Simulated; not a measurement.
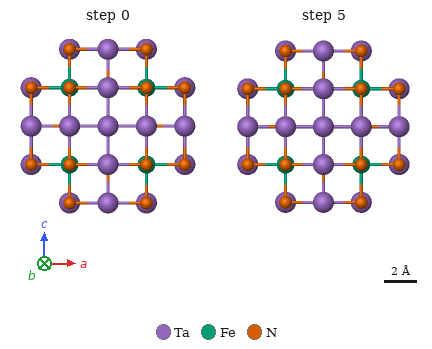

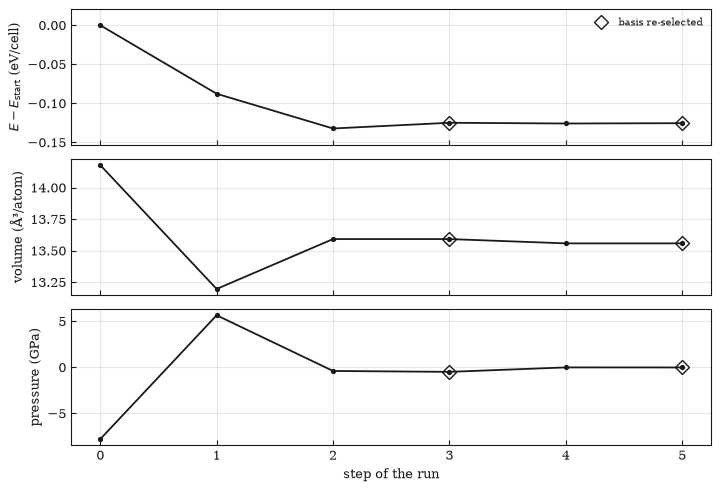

First and last geometry of a relaxation of solid Ta4FeN3 (a generated structure, set up in Pm-3m) (coarse preliminary run), with the history of the run. The picture is a ball-and-stick view of the cell of the calculation, seen along the b axis.

The calculation used DFT PBE, scalar-relativistic, plane waves, PAW. (plane-wave cutoff 420 eV; k-point mesh 4 × 4 × 4; occupations gaussian; smearing width 0.1 eV; collinear spin; cell and atoms relaxed; force threshold 0.04 eV/Å; at most 70 steps)

Question: Read the history and describe the run.

Answer: It converged. Over 3 accepted moves (5 points after the start) the energy falls by 0.125 eV per cell of the calculation. All forces vanish by symmetry, so only the cell relaxes. The pressure goes from −7.79 to −0.01 GPa. At 2 points the geometry stayed and the basis and grid were re-selected for the new cell (energy shift of 7.3 meV per cell of the calculation at most each time). The atoms keep their places relative to the cell (all moves are under 0.005 Å). The drawn cell changes as follows: a = b = c 4.841 → 4.769 Å (−1.5 %); the volume changes by −4.4 %. Near-neighbour distances that change, for instance: Ta–Ta 3.423 → 3.372 Å, Fe–N 2.420 → 2.385 Å, Ta–Ta 2.420 → 2.385 Å, N–Ta 2.420 → 2.385 Å. The space group stays Pm-3m (No. 221).

Time and hardware: the PBE cell relaxation behind this (8 atoms in its input) took 2 min on one thread of Intel Xeon at 2.5 GHz (Skylake/Cascade Lake), with a peak memory of 0.5 GiB. Command: `dft run input.yaml --threads 1 --pin off --max-ram 2560MiB --backend cpu --events-out ev --progress --plain --runs-dir out`. The host was shared with other jobs. The program was a development build.
